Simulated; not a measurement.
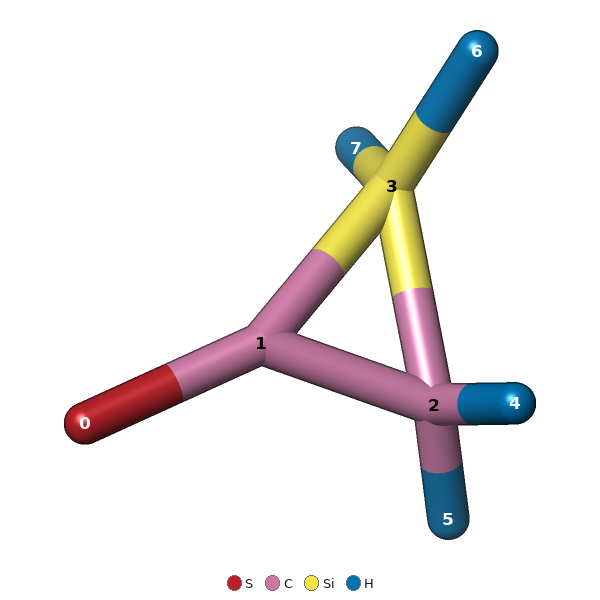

The structure as it stands in the input. Atoms are numbered from 0, in the order of the input.

Input:

```yaml
crystal:
  periodic: [false, false, false]
  atoms:
    - {symbol: S, position_ang: [-1.808261, 1.210384, 1.386895]}
    - {symbol: C, position_ang: [-0.752554, 0.497822, 0.423027]}
    - {symbol: C, position_ang: [0.721596, 0.543562, 0.197937]}
    - {symbol: Si, position_ang: [-0.140388, -0.934557, -0.570513]}
    - {symbol: H, position_ang: [1.024551, 1.254117, -0.575560]}
    - {symbol: H, position_ang: [1.372073, 0.585126, 1.068968]}
    - {symbol: H, position_ang: [-0.216790, -0.942751, -2.047135]}
    - {symbol: H, position_ang: [-0.108127, -2.270804, 0.060580]}
basis:
  gaussian: {orbitals: def2-SVP}
hamiltonian: {xc: {name: r2SCAN}, dispersion: d3bj}
md: {timestep: 0.5 fs, n_steps: 20, ensemble: nve, temperature: 1000, initial_velocities: maxwell_boltzmann, seed: 659}
```

It was started with:

```sh
dft run in.yaml --threads 2 --pin off --events-out ev --progress --plain --max-ram 4352MiB
```

What the program printed (its end):

```
mean field -20839.21336882 eV, -765.8269659778 hartree, gradient 3.0e-5 eV, S^2 0.000000; 2 other end points of the search recorded, 0 dependent functions left out
the calculation of the forces begins
reference -20839.21337753 eV, -765.8269662980 hartree; 23, 23 occupied and 61, 61 virtual orbitals, 949 factors
md step    20: t =    10.00 fs  T =   395.4 K  F+E_penalty+E_count = -20839.26521670 eV  E_kin = 0.306649 eV  conserved = -20838.95856763 eV  (47 SCF iters)
Total energy: -20839.26522541 eV, -765.8288716725 hartree
Atom 0 at    -1.849140     1.250870     1.433224 Å, force     1.219728    -0.800410    -1.324251 eV/Å
Atom 1 at    -0.821116     0.496130     0.375914 Å, force     0.790508    -0.043706     1.096401 eV/Å
Atom 2 at     0.793177     0.445642     0.156088 Å, force    -1.669294     2.163260     0.835256 eV/Å
Atom 3 at    -0.101040    -0.935637    -0.574019 Å, force    -0.719311    -1.691483    -1.218356 eV/Å
Atom 4 at     0.972885     1.127963    -0.702201 Å, force     0.489147     0.119545     0.439541 eV/Å
Atom 5 at     1.328794     0.664943     1.102837 Å, force     0.149444    -0.202113    -0.623792 eV/Å
Atom 6 at    -0.199057    -0.876604    -2.113347 Å, force     0.143822    -0.039727     0.856453 eV/Å
Atom 7 at     0.136967    -2.361250    -0.096239 Å, force    -0.404044     0.494633    -0.061252 eV/Å
Dipole moment:     0.373944    -0.207283    -0.229323 e Å
```

Self-consistency was reached.

The run behind this (8 atoms in its input) took 48 s of wall time on 2 threads of Arm Neoverse V2. The host was shared, so the time is rough. The program was a development build.
